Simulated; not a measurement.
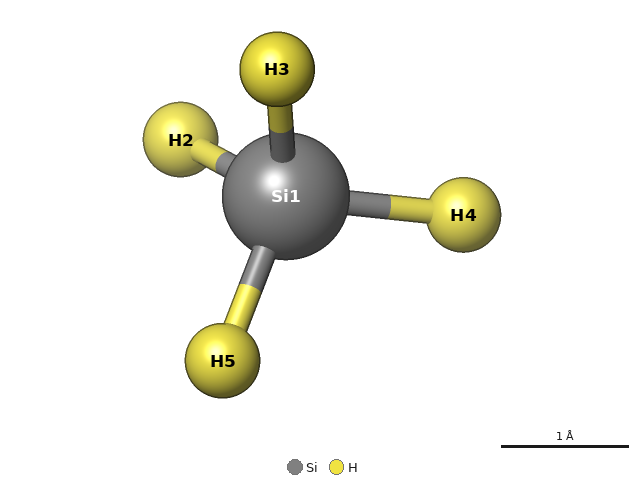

Atoms carry their numbers in the input. Computed geometry: PBE0-D4/def2-TZVP optimisation.

> Describe the coordination of atom 1.

Si1 has 4 neighbours (H2 at 1.48, H3 at 1.48, H4 at 1.48, H5 at 1.48 Å); the arrangement is tetrahedral.

Run time: the PBE0-D4/def2-TZVP relaxation behind this (5 atoms in its input) took 1.2 s of wall time on 4 threads of Arm Neoverse V1. The host was shared with other jobs. The program was a development build.
